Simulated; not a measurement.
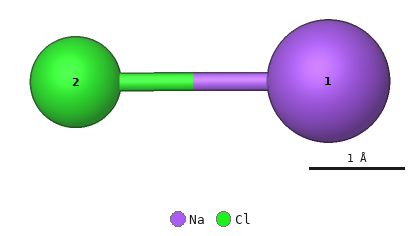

Figure 1. The structure as given in the input (ball-and-stick view, seen on its broad side; atoms are numbered from 1 in the order of the input). Sticks mark near contacts. Bond lengths as drawn: Cl–Na 2.68 Å.

Geometry relaxation, with input and output: NaCl

The run: geometry relaxation of NaCl. Method and program: RHF-CCSD(T), frozen core/def2-TZVPD.

Figures and captions count atoms from 1; the log counts them from 0 in places.

Input:
```yaml
crystal:
  periodic: [false, false, false]
  atoms:
    - { symbol: Na, position_ang: [0.0, 0.0, 0.0] }
    - { symbol: Cl, position_ang: [2.68, 0.0, 0.0] }
basis:
  gaussian: { orbitals: def2-TZVPD }
hamiltonian:
  xc: hf
output:
  forces: true
correlation:
  method: ccsd_t
relax:
  f_tol: 0.003
  max_steps: 120
```

Hardware: 1 thread of Arm Neoverse V1, 24 GiB of memory available, shared host.

Run as:
```bash
dft run input.yaml --threads 1 --pin off --max-ram 2560MiB --backend cpu --events-out ev --progress --plain --runs-dir out
```

Log:
```
The last accepted step is kept in [file] (removed where the run ends without a failure and the disk answers)
Engine: dft, aarch64-unknown-linux-gnu
Functional definition: HF
  exchange = exact_x
  correlation = 0
625 factors; integrals over basis functions are off by at most 5.7e-4 eV
mean field evaluation 1: about -16909.1012 eV, gradient 1.7e1 eV
mean field evaluation 2: about -16909.1012 eV, gradient 1.7e1 eV
mean field evaluation 4: about -16910.0740 eV, gradient 7.6e-1 eV
mean field evaluation 8: about -16910.0761 eV, gradient 4.3e-4 eV
mean field evaluation 16: about -16910.0761 eV, gradient 2.1e-6 eV
mean field -16910.07614610 eV, -621.4338363079 hartree, gradient 2.1e-6 eV, S^2 0.000000; 0 other end points of the search recorded, 0 dependent functions left out
6 core orbitals not correlated: weight in the atoms' cores, before any rotation towards them, 1.000 or more for the frozen orbitals, at most 0.000 for the correlated occupied ones
reference -16910.07614610 eV, -621.4338363079 hartree; 8, 8 occupied and 67, 67 virtual orbitals, 625 factors
second order -9.84345185 eV of doubles, -0.00000000 eV of singles
cycle   1  -10.26219506 eV  change   -4.2e-1 eV  update   4.7e-2
cycle   2  -10.40552940 eV  change   -1.4e-1 eV  update   1.2e-2
cycle   3  -10.42866711 eV  change   -2.3e-2 eV  update   6.9e-3
cycle   4  -10.42771075 eV  change    9.6e-4 eV  update   2.5e-3
cycle   5  -10.42628002 eV  change    1.4e-3 eV  update   1.4e-3
cycle   6  -10.42626586 eV  change    1.4e-5 eV  update   5.1e-4
cycle   7  -10.42639512 eV  change   -1.3e-4 eV  update   1.7e-4
cycle   8  -10.42641182 eV  change   -1.7e-5 eV  update   6.3e-5
cycle   9  -10.42641248 eV  change   -6.6e-7 eV  update   2.2e-5
cycle  10  -10.42641391 eV  change   -1.4e-6 eV  update   7.6e-6
cycle  11  -10.42641111 eV  change    2.8e-6 eV  update   2.9e-6
perturbative tasks: 0 of 660
perturbative tasks: 33 of 660
perturbative tasks: 66 of 660
perturbative tasks: 99 of 660
perturbative tasks: 132 of 660
perturbative tasks: 165 of 660
perturbative tasks: 198 of 660
perturbative tasks: 231 of 660
perturbative tasks: 264 of 660
perturbative tasks: 297 of 660
perturbative tasks: 330 of 660
perturbative tasks: 363 of 660
perturbative tasks: 396 of 660
perturbative tasks: 429 of 660
perturbative tasks: 462 of 660
perturbative tasks: 495 of 660
perturbative tasks: 528 of 660
perturbative tasks: 561 of 660
perturbative tasks: 594 of 660
perturbative tasks: 627 of 660
perturbative correction -0.29865249 eV, -0.0109752766 hartree
the calculation of the forces begins
relax step   1: F+E_penalty+E_count = -16920.80120970 eV  Δ(F+E_penalty+E_count) = +0.000e0 eV  max|allowed force component| = 1.122e0 eV/Å  Δτ_max = 0.0000 Å  (44 SCF iters, accepted)
these checks for a lower state are left out or cut short: starts, cluster_reference, orbital_swaps, neighbouring_geometries, increment
625 factors; integrals over basis functions are off by at most 7.9e-4 eV
mean field -16910.22505247 eV, -621.4393085162 hartree, gradient 2.9e-6 eV, S^2 0.000000; 0 other end points of the search recorded, 0 dependent functions left out
6 core orbitals not correlated: weight in the atoms' cores, before any rotation towards them, 1.000 or more for the frozen orbitals, at most 0.000 for the correlated occupied ones
reference -16910.22505247 eV, -621.4393085162 hartree; 8, 8 occupied and 67, 67 virtual orbitals, 625 factors
second order -9.84971394 eV of doubles, -0.00000000 eV of singles
cycle   1  -10.27031362 eV  change   -4.2e-1 eV  update   4.6e-2
cycle   2  -10.41422757 eV  change   -1.4e-1 eV  update   1.2e-2
cycle   3  -10.43569420 eV  change   -2.1e-2 eV  update   6.3e-3
cycle   4  -10.43455198 eV  change    1.1e-3 eV  update   2.2e-3
cycle   5  -10.43333215 eV  change    1.2e-3 eV  update   1.2e-3
cycle   6  -10.43334523 eV  change   -1.3e-5 eV  update   4.3e-4
cycle   7  -10.43344733 eV  change   -1.0e-4 eV  update   1.4e-4
cycle   8  -10.43345850 eV  change   -1.1e-5 eV  update   5.0e-5
cycle   9  -10.43345916 eV  change   -6.6e-7 eV  update   1.8e-5
cycle  10  -10.43345935 eV  change   -1.9e-7 eV  update   6.0e-6
perturbative tasks: 0 of 660
perturbative tasks: 33 of 660
perturbative tasks: 66 of 660
perturbative tasks: 99 of 660
perturbative tasks: 132 of 660
perturbative tasks: 165 of 660
perturbative tasks: 198 of 660
perturbative tasks: 231 of 660
perturbative tasks: 264 of 660
perturbative tasks: 297 of 660
perturbative tasks: 330 of 660
perturbative tasks: 363 of 660
perturbative tasks: 396 of 660
perturbative tasks: 429 of 660
perturbative tasks: 462 of 660
perturbative tasks: 495 of 660
perturbative tasks: 528 of 660
perturbative tasks: 561 of 660
perturbative tasks: 594 of 660
perturbative tasks: 627 of 660
perturbative correction -0.29720974 eV, -0.0109222565 hartree
the calculation of the forces begins
relax step   2: F+E_penalty+E_count = -16920.95572156 eV  Δ(F+E_penalty+E_count) = -1.545e-1 eV  max|allowed force component| = 7.115e-1 eV/Å  Δτ_max = 0.0821 Å  (35 SCF iters, accepted)
these checks for a lower state are left out or cut short: starts, cluster_reference, orbital_swaps, neighbouring_geometries, increment
625 factors; integrals over basis functions are off by at most 8.9e-4 eV
mean field evaluation 32: about -16910.1708 eV, gradient 4.1e-5 eV
mean field -16910.17082211 eV, -621.4373155872 hartree, gradient 2.4e-6 eV, S^2 0.000000; 0 other end points of the search recorded, 0 dependent functions left out
6 core orbitals not correlated: weight in the atoms' cores, before any rotation towards them, 1.000 or more for the frozen orbitals, at most 0.000 for the correlated occupied ones
reference -16910.17082211 eV, -621.4373155872 hartree; 8, 8 occupied and 67, 67 virtual orbitals, 625 factors
second order -9.88613563 eV of doubles, -0.00000000 eV of singles
cycle   1  -10.30789480 eV  change   -4.2e-1 eV  update   4.5e-2
cycle   2  -10.45286878 eV  change   -1.4e-1 eV  update   1.1e-2
cycle   3  -10.47227341 eV  change   -1.9e-2 eV  update   5.6e-3
cycle   4  -10.47091494 eV  change    1.4e-3 eV  update   1.9e-3
cycle   5  -10.46994185 eV  change    9.7e-4 eV  update   1.0e-3
cycle   6  -10.46999120 eV  change   -4.9e-5 eV  update   3.4e-4
cycle   7  -10.47006315 eV  change   -7.2e-5 eV  update   1.1e-4
cycle   8  -10.47006875 eV  change   -5.6e-6 eV  update   3.6e-5
cycle   9  -10.47006933 eV  change   -5.8e-7 eV  update   1.2e-5
cycle  10  -10.47006836 eV  change    9.7e-7 eV  update   4.2e-6
perturbative tasks: 0 of 660
perturbative tasks: 33 of 660
perturbative tasks: 66 of 660
perturbative tasks: 99 of 660
perturbative tasks: 132 of 660
perturbative tasks: 165 of 660
perturbative tasks: 198 of 660
perturbative tasks: 231 of 660
perturbative tasks: 264 of 660
perturbative tasks: 297 of 660
perturbative tasks: 330 of 660
perturbative tasks: 363 of 660
perturbative tasks: 396 of 660
perturbative tasks: 429 of 660
perturbative tasks: 462 of 660
perturbative tasks: 495 of 660
perturbative tasks: 528 of 660
perturbative tasks: 561 of 660
perturbative tasks: 594 of 660
perturbative tasks: 627 of 660
perturbative correction -0.29634473 eV, -0.0108904679 hartree
the calculation of the forces begins
relax step   3: F+E_penalty+E_count = -16920.93723521 eV  Δ(F+E_penalty+E_count) = +1.849e-2 eV  max|allowed force component| = 1.206e0 eV/Å  Δτ_max = 0.1423 Å  (34 SCF iters, rejected (line search))
these checks for a lower state are left out or cut short: starts, cluster_reference, orbital_swaps, neighbouring_geometries, increment
625 factors; integrals over basis functions are off by at most 8.8e-4 eV
mean field -16910.26994130 eV, -621.4409581501 hartree, gradient 1.9e-6 eV, S^2 0.000000; 0 other end points of the search recorded, 0 dependent functions left out
6 core orbitals not correlated: weight in the atoms' cores, before any rotation towards them, 1.000 or more for the frozen orbitals, at most 0.000 for the correlated occupied ones
reference -16910.26994130 eV, -621.4409581501 hartree; 8, 8 occupied and 67, 67 virtual orbitals, 625 factors
second order -9.86237231 eV of doubles, -0.00000000 eV of singles
cycle   1  -10.28401511 eV  change   -4.2e-1 eV  update   4.6e-2
cycle   2  -10.42838905 eV  change   -1.4e-1 eV  update   1.2e-2
cycle   3  -10.44869566 eV  change   -2.0e-2 eV  update   5.9e-3
cycle   4  -10.44743905 eV  change    1.3e-3 eV  update   2.0e-3
cycle   5  -10.44635801 eV  change    1.1e-3 eV  update   1.1e-3
cycle   6  -10.44638977 eV  change   -3.2e-5 eV  update   3.8e-4
cycle   7  -10.44647491 eV  change   -8.5e-5 eV  update   1.3e-4
cycle   8  -10.44648277 eV  change   -7.9e-6 eV  update   4.2e-5
cycle   9  -10.44648323 eV  change   -4.6e-7 eV  update   1.5e-5
cycle  10  -10.44648297 eV  change    2.6e-7 eV  update   5.0e-6
perturbative tasks: 0 of 660
perturbative tasks: 33 of 660
perturbative tasks: 66 of 660
perturbative tasks: 99 of 660
perturbative tasks: 132 of 660
perturbative tasks: 165 of 660
perturbative tasks: 198 of 660
perturbative tasks: 231 of 660
perturbative tasks: 264 of 660
perturbative tasks: 297 of 660
perturbative tasks: 330 of 660
perturbative tasks: 363 of 660
perturbative tasks: 396 of 660
perturbative tasks: 429 of 660
perturbative tasks: 462 of 660
perturbative tasks: 495 of 660
perturbative tasks: 528 of 660
perturbative tasks: 561 of 660
perturbative tasks: 594 of 660
perturbative tasks: 627 of 660
perturbative correction -0.29643572 eV, -0.0108938117 hartree
the calculation of the forces begins
relax step   4: F+E_penalty+E_count = -16921.01285998 eV  Δ(F+E_penalty+E_count) = -5.714e-2 eV  max|allowed force component| = 4.761e-2 eV/Å  Δτ_max = 0.0694 Å  (35 SCF iters, accepted)
these checks for a lower state are left out or cut short: starts, cluster_reference, orbital_swaps, neighbouring_geometries, increment
625 factors; integrals over basis functions are off by at most 8.8e-4 eV
mean field -16910.26907371 eV, -621.4409262667 hartree, gradient 7.4e-7 eV, S^2 0.000000; 0 other end points of the search recorded, 0 dependent functions left out
6 core orbitals not correlated: weight in the atoms' cores, before any rotation towards them, 1.000 or more for the frozen orbitals, at most 0.000 for the correlated occupied ones
reference -16910.26907371 eV, -621.4409262667 hartree; 8, 8 occupied and 67, 67 virtual orbitals, 625 factors
second order -9.86343325 eV of doubles, -0.00000000 eV of singles
cycle   1  -10.28511561 eV  change   -4.2e-1 eV  update   4.6e-2
cycle   2  -10.42951915 eV  change   -1.4e-1 eV  update   1.2e-2
cycle   3  -10.44976434 eV  change   -2.0e-2 eV  update   5.9e-3
cycle   4  -10.44850104 eV  change    1.3e-3 eV  update   2.0e-3
cycle   5  -10.44742764 eV  change    1.1e-3 eV  update   1.1e-3
cycle   6  -10.44746015 eV  change   -3.3e-5 eV  update   3.7e-4
cycle   7  -10.44754465 eV  change   -8.4e-5 eV  update   1.2e-4
cycle   8  -10.44755240 eV  change   -7.8e-6 eV  update   4.1e-5
cycle   9  -10.44755296 eV  change   -5.6e-7 eV  update   1.5e-5
cycle  10  -10.44755244 eV  change    5.2e-7 eV  update   4.9e-6
perturbative tasks: 0 of 660
perturbative tasks: 33 of 660
perturbative tasks: 66 of 660
perturbative tasks: 99 of 660
perturbative tasks: 132 of 660
perturbative tasks: 165 of 660
perturbative tasks: 198 of 660
perturbative tasks: 231 of 660
perturbative tasks: 264 of 660
perturbative tasks: 297 of 660
perturbative tasks: 330 of 660
perturbative tasks: 363 of 660
perturbative tasks: 396 of 660
perturbative tasks: 429 of 660
perturbative tasks: 462 of 660
perturbative tasks: 495 of 660
perturbative tasks: 528 of 660
perturbative tasks: 561 of 660
perturbative tasks: 594 of 660
perturbative tasks: 627 of 660
perturbative correction -0.29640787 eV, -0.0108927883 hartree
the calculation of the forces begins
relax step   5: F+E_penalty+E_count = -16921.01303401 eV  Δ(F+E_penalty+E_count) = -1.740e-4 eV  max|allowed force component| = 6.680e-3 eV/Å  Δτ_max = 0.0042 Å  (30 SCF iters, accepted)
these checks for a lower state are left out or cut short: starts, cluster_reference, orbital_swaps, neighbouring_geometries, increment
625 factors; integrals over basis functions are off by at most 8.8e-4 eV
mean field evaluation 64: about -16910.2692 eV, gradient 1.1e-6 eV
mean field -16910.26920550 eV, -621.4409311101 hartree, gradient 1.1e-6 eV, S^2 0.000000; 0 other end points of the search recorded, 0 dependent functions left out
6 core orbitals not correlated: weight in the atoms' cores, before any rotation towards them, 1.000 or more for the frozen orbitals, at most 0.000 for the correlated occupied ones
reference -16910.26920550 eV, -621.4409311101 hartree; 8, 8 occupied and 67, 67 virtual orbitals, 625 factors
second order -9.86330262 eV of doubles, -0.00000000 eV of singles
cycle   1  -10.28498020 eV  change   -4.2e-1 eV  update   4.6e-2
cycle   2  -10.42938035 eV  change   -1.4e-1 eV  update   1.2e-2
cycle   3  -10.44963287 eV  change   -2.0e-2 eV  update   5.9e-3
cycle   4  -10.44837061 eV  change    1.3e-3 eV  update   2.0e-3
cycle   5  -10.44729563 eV  change    1.1e-3 eV  update   1.1e-3
cycle   6  -10.44732834 eV  change   -3.3e-5 eV  update   3.7e-4
cycle   7  -10.44741296 eV  change   -8.5e-5 eV  update   1.2e-4
cycle   8  -10.44742043 eV  change   -7.5e-6 eV  update   4.1e-5
cycle   9  -10.44742118 eV  change   -7.5e-7 eV  update   1.5e-5
cycle  10  -10.44742085 eV  change    3.3e-7 eV  update   4.9e-6
perturbative tasks: 0 of 660
perturbative tasks: 33 of 660
perturbative tasks: 66 of 660
perturbative tasks: 99 of 660
perturbative tasks: 132 of 660
perturbative tasks: 165 of 660
perturbative tasks: 198 of 660
perturbative tasks: 231 of 660
perturbative tasks: 264 of 660
perturbative tasks: 297 of 660
perturbative tasks: 330 of 660
perturbative tasks: 363 of 660
perturbative tasks: 396 of 660
perturbative tasks: 429 of 660
perturbative tasks: 462 of 660
perturbative tasks: 495 of 660
perturbative tasks: 528 of 660
perturbative tasks: 561 of 660
perturbative tasks: 594 of 660
perturbative tasks: 627 of 660
perturbative correction -0.29641112 eV, -0.0108929077 hartree
the calculation of the forces begins
relax step   6: F+E_penalty+E_count = -16921.01303747 eV  Δ(F+E_penalty+E_count) = -3.461e-6 eV  max|allowed force component| = 5.419e-6 eV/Å  Δτ_max = 0.0005 Å  (27 SCF iters, accepted)
625 factors; integrals over basis functions are off by at most 8.8e-4 eV
mean field -16910.26920550 eV, -621.4409311101 hartree, gradient 1.1e-6 eV, S^2 0.000000; 1 other end points of the search recorded, 0 dependent functions left out
6 core orbitals not correlated: weight in the atoms' cores, before any rotation towards them, 1.000 or more for the frozen orbitals, at most 0.000 for the correlated occupied ones
reference -16910.26920550 eV, -621.4409311101 hartree; 8, 8 occupied and 67, 67 virtual orbitals, 625 factors
second order -9.86330262 eV of doubles, -0.00000000 eV of singles
cycle   1  -10.28498020 eV  change   -4.2e-1 eV  update   4.6e-2
cycle   2  -10.42938035 eV  change   -1.4e-1 eV  update   1.2e-2
cycle   3  -10.44963287 eV  change   -2.0e-2 eV  update   5.9e-3
cycle   4  -10.44837061 eV  change    1.3e-3 eV  update   2.0e-3
cycle   5  -10.44729563 eV  change    1.1e-3 eV  update   1.1e-3
cycle   6  -10.44732834 eV  change   -3.3e-5 eV  update   3.7e-4
cycle   7  -10.44741296 eV  change   -8.5e-5 eV  update   1.2e-4
cycle   8  -10.44742043 eV  change   -7.5e-6 eV  update   4.1e-5
cycle   9  -10.44742118 eV  change   -7.5e-7 eV  update   1.5e-5
cycle  10  -10.44742085 eV  change    3.3e-7 eV  update   4.9e-6
```

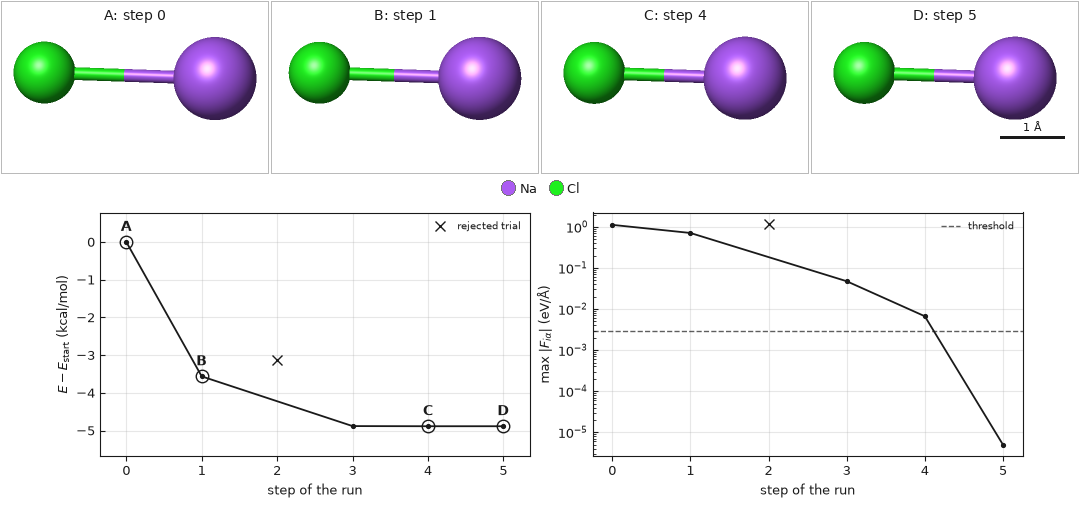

Figure 2. Frames of the relaxation (ball-and-stick view, seen at an oblique angle) above the curves, on which the letters mark them (the first geometry is step 0 here and step 1 in the log).

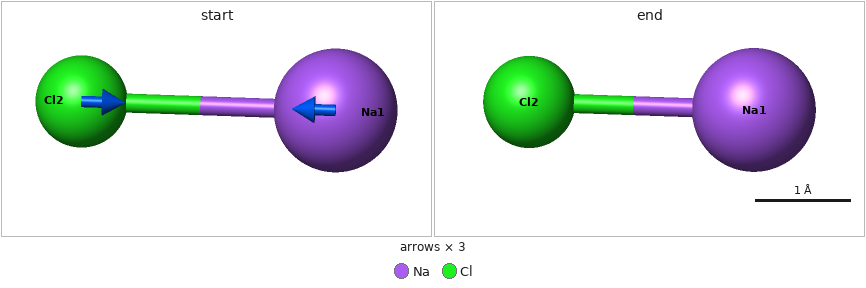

Figure 3. Before (left) and after (right) the relaxation, at one scale (ball-and-stick view, seen at an oblique angle). The blue arrows give the displacements, magnified 3 times. The largest moves after the best rigid fit, 0.16 Å, are those of Na1 and Cl2. By element the largest moves are Cl 0.16 Å, Na 0.16 Å. Distances before and after: Na1–Cl2 2.680 → 2.370 Å. Over 5 geometry steps the energy falls by 4.88 kcal/mol. The largest force component goes from 1.1 to under 0.0001 eV/Å. The line search rejected the trial step at point 2 (counted from 0) and went back. (Atoms are counted from 1 in the order of the input.)

```
perturbative tasks: 0 of 660
perturbative tasks: 33 of 660
perturbative tasks: 66 of 660
perturbative tasks: 99 of 660
perturbative tasks: 132 of 660
perturbative tasks: 165 of 660
perturbative tasks: 198 of 660
perturbative tasks: 231 of 660
perturbative tasks: 264 of 660
perturbative tasks: 297 of 660
perturbative tasks: 330 of 660
perturbative tasks: 363 of 660
perturbative tasks: 396 of 660
perturbative tasks: 429 of 660
perturbative tasks: 462 of 660
perturbative tasks: 495 of 660
perturbative tasks: 528 of 660
perturbative tasks: 561 of 660
perturbative tasks: 594 of 660
perturbative tasks: 627 of 660
perturbative correction -0.29641112 eV, -0.0108929077 hartree
the calculation of the forces begins
Total energy: -16921.01303747 eV, -621.8357596526 hartree
Atom 0 at     0.155161     0.000000    -0.000000 Å, force     0.000005     0.000000     0.000000 eV/Å
Atom 1 at     2.524839    -0.000000     0.000000 Å, force    -0.000005     0.000000    -0.000000 eV/Å
Dipole moment:    -1.885266    -0.000000    -0.000000 e Å
```

Trajectory as extended XYZ (Å, eV, eV/Å), 6 frames, from step=1 to step=6:
```
2
Properties=species:S:1:pos:R:3:forces:R:3 step=1 energy=-16920.80121
Na    0.0000    0.0000    0.0000    1.1218   0.0000   0.0000
Cl    2.6800    0.0000    0.0000   -1.1218   0.0000   0.0000
2
Properties=species:S:1:pos:R:3:forces:R:3 step=2 energy=-16920.95572
Na    0.0821    0.0000    0.0000    0.7116   0.0000   0.0000
Cl    2.5979    0.0000    0.0000   -0.7116   0.0000   0.0000
2
Properties=species:S:1:pos:R:3:forces:R:3 step=3 energy=-16920.93724 accepted=F
Na    0.2244    0.0000    0.0000   -1.2056   0.0000   0.0000
Cl    2.4556    0.0000    0.0000    1.2056   0.0000   0.0000
2
Properties=species:S:1:pos:R:3:forces:R:3 step=4 energy=-16921.01286
Na    0.1514    0.0000    0.0000    0.0476   0.0000   0.0000
Cl    2.5286    0.0000    0.0000   -0.0476   0.0000   0.0000
2
Properties=species:S:1:pos:R:3:forces:R:3 step=5 energy=-16921.01303
Na    0.1557    0.0000    0.0000   -0.0067   0.0000   0.0000
Cl    2.5243    0.0000    0.0000    0.0067   0.0000   0.0000
2
Properties=species:S:1:pos:R:3:forces:R:3 step=6 energy=-16921.01304
Na    0.1552    0.0000    0.0000    0.0000   0.0000   0.0000
Cl    2.5248    0.0000    0.0000    0.0000   0.0000   0.0000
```

Summary:

| quantity | value |
| --- | --- |
| outcome | converged |
| total energy | −16921.0130 eV |
| mean-field energy | −16910.2692 eV |
| T1 diagnostic | 0.007 |
| largest force (length of the vector) at the end | under 0.001 eV/Å |
| wall time | 74 s |
| peak memory | 0.3 GiB |
